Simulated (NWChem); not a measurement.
## Run report: ZnH2, single-point calculation

System: ZnH2.
Method: SVWN5/6-31G*, RKS (NWChem 7.3.0).

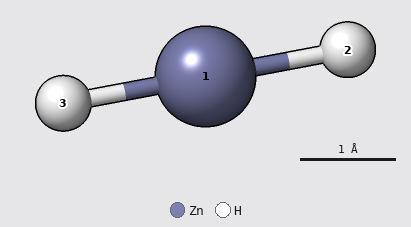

The input geometry (ball-and-stick view, seen at an oblique angle; atoms are numbered from 1 in the order of the input). Sticks mark near contacts.

Key numbers

| quantity | value |
| --- | --- |
| outcome | converged |
| total energy | −1777.281449 hartree |
| hardware | 1 thread of Intel Xeon (Sapphire Rapids), 16 GiB of memory available, shared host |
| wall time | 3.9 s |
| peak memory | 0.11 GiB |

The input
```
start mymol
memory 2200 mb

geometry noautosym nocenter noautoz
  Zn   -1.636960   -0.299900    4.288450
  H    -0.158970   -0.722100    4.438370
  H    -3.114920    0.122330    4.138400
end

basis spherical bse
  * library 6-31G*
end

dft
  xc slater vwn_5
  grid fine
  convergence energy 1e-08
  iterations 100
  mulliken
  print low
end

task dft energy
```

Launch command:
```bash
nwchem mymol.nw > mymol.out
```

What the program printed
```
Northwest Computational Chemistry Package (NWChem) 7.3.0
             --------------------------------------------------------

           Job information
           ---------------

    nwchem branch   = 7.3.0
    use scalapack   = T
    input           = mymol.nw
    prefix          = mymol.
    data base       = ./mymol.db
    status          = startup
    nproc           =        1

           Memory information
           ------------------

    heap     =     72089594 doubles =      550.0 Mbytes
    stack    =     72089599 doubles =      550.0 Mbytes
    global   =    144179200 doubles =     1100.0 Mbytes (distinct from heap & stack)
    total    =    288358393 doubles =     2200.0 Mbytes
    verify   = yes
    hardfail = no

           Directory information
           ---------------------

  0 permanent = .
  0 scratch   = .

                                NWChem Input Module
                                -------------------

 Scaling coordinates for geometry "geometry" by  1.889725989
 (inverse scale =  0.529177249)

                             Geometry "geometry" -> ""
                             -------------------------

 Output coordinates in angstroms (scale by  1.889725989 to convert to a.u.)

  No.       Tag          Charge          X              Y              Z
 ---- ---------------- ---------- -------------- -------------- --------------
    1 Zn                  30.0000    -1.63696000    -0.29990000     4.28845000
    2 H                    1.0000    -0.15897000    -0.72210000     4.43837000
    3 H                    1.0000    -3.11492000     0.12233000     4.13840000

      Atomic Mass
      -----------

      Zn                63.929100
      H                  1.007825

 Effective nuclear repulsion energy (a.u.)      20.7298790670

            Nuclear Dipole moment (a.u.)
            ----------------------------
        X                 Y               Z
 ---------------- ---------------- ----------------
   -98.9889306447   -18.1352656754   259.3276076389

            XYZ format geometry
            -------------------
     3
 geometry
 Zn                   -1.63696000    -0.29990000     4.28845000
 H                    -0.15897000    -0.72210000     4.43837000
 H                    -3.11492000     0.12233000     4.13840000

 ==============================================================================
                                internuclear distances
 ------------------------------------------------------------------------------
       center one      |      center two      | atomic units |  angstroms
 ------------------------------------------------------------------------------
    2 H                |   1 Zn               |     2.91850  |     1.54440
    3 H                |   1 Zn               |     2.91849  |     1.54440
 ------------------------------------------------------------------------------
                         number of included internuclear distances:          2
 ==============================================================================

 ==============================================================================
                                 internuclear angles
 ------------------------------------------------------------------------------
        center 1       |       center 2       |       center 3       |  degrees
 ------------------------------------------------------------------------------
    2 H                |   1 Zn               |   3 H                |   179.99
 ------------------------------------------------------------------------------
                            number of included internuclear angles:          1
 ==============================================================================

 Summary of "ao basis" -> "" (spherical)
 ------------------------------------------------------------------------------
       Tag                 Description            Shells   Functions and Types
 ---------------- ------------------------------  ------  ---------------------
 *                           6-31G*                   on all atoms

                                 NWChem DFT Module
                                 -----------------

                      Basis "ao basis" -> "ao basis" (spherical)
                      -----
  [basis functions not shown]

 Summary of "ao basis" -> "ao basis" (spherical)
 ------------------------------------------------------------------------------
       Tag                 Description            Shells   Functions and Types
 ---------------- ------------------------------  ------  ---------------------
 Zn                          6-31G*                 12       34   5s4p2d1f
 H                           6-31G*                  2        2   2s

  Caching 1-el integrals
   Time after variat. SCF:      0.5

     ---------------------------------------------
      Total Density - Mulliken Population Analysis
     ---------------------------------------------

    Atom       Charge   Shell Charges
 -----------   ------   -------------------------------------------------------
    1 Zn  30    29.60   2.00  2.00  6.00  2.00  6.00  0.72  0.37  0.42  0.14  6.81  3.15  0.00
    2 H    1     1.20   0.47  0.73
    3 H    1     1.20   0.47  0.73
   Time prior to 1st pass:      0.5

           Memory utilization after 1st SCF pass:
           Heap Space remaining (MW):       37.40            37400626
          Stack Space remaining (MW):       72.09            72089252

   convergence    iter        energy       DeltaE   RMS-Dens  Diis-err    time
 ---------------- ----- ----------------- --------- --------- ---------  ------
 d= 0,ls=0.0,diis     1  -1777.2604380045 -1.80D+03  1.91D-02  9.67D-02     0.9
 d= 0,ls=0.0,diis     2  -1777.2759141698 -1.55D-02  3.60D-03  1.03D-01     1.2
 d= 0,ls=0.0,diis     3  -1777.2807798422 -4.87D-03  2.23D-03  1.06D-02     1.6
 d= 0,ls=0.0,diis     4  -1777.2813451530 -5.65D-04  6.96D-04  8.59D-04     1.9
 d= 0,ls=0.0,diis     5  -1777.2814491178 -1.04D-04  3.39D-05  3.60D-07     2.3
 d= 0,ls=0.0,diis     6  -1777.2814492168 -9.89D-08  4.91D-06  6.83D-08     2.6
 d= 0,ls=0.0,diis     7  -1777.2814492220 -5.27D-09  3.22D-08  1.07D-12     3.0

         Total DFT energy =    -1777.281449222048
      One electron energy =    -2524.158798773637
           Coulomb energy =      795.055592845022
    Exchange-Corr. energy =      -68.908122360470
 Nuclear repulsion energy =       20.729879067038

 Numeric. integr. density =       31.999999192723

     Total iterative time =      2.4s

     ---------------------------------------------
      Total Density - Mulliken Population Analysis
     ---------------------------------------------

    Atom       Charge   Shell Charges
 -----------   ------   -------------------------------------------------------
    1 Zn  30    29.93   2.00  2.00  6.00  2.00  6.00  1.01  0.62  0.28  0.15  6.75  3.13  0.00
    2 H    1     1.04   0.46  0.58
    3 H    1     1.04   0.46  0.58

     -------------------------------------------
      Total Density - Lowdin Population Analysis
     -------------------------------------------

    Atom       Charge   Shell Charges
 -----------   ------   -------------------------------------------------------
    1 Zn  30    29.96   2.00  2.00  5.99  1.99  5.97  0.78  0.62  0.44  0.27  6.60  3.28  0.00
    2 H    1     1.02   0.44  0.57
    3 H    1     1.02   0.44  0.57

 Task  times  cpu:        2.9s     wall:        2.9s
 Total times  cpu:        3.0s     wall:        3.0s
```
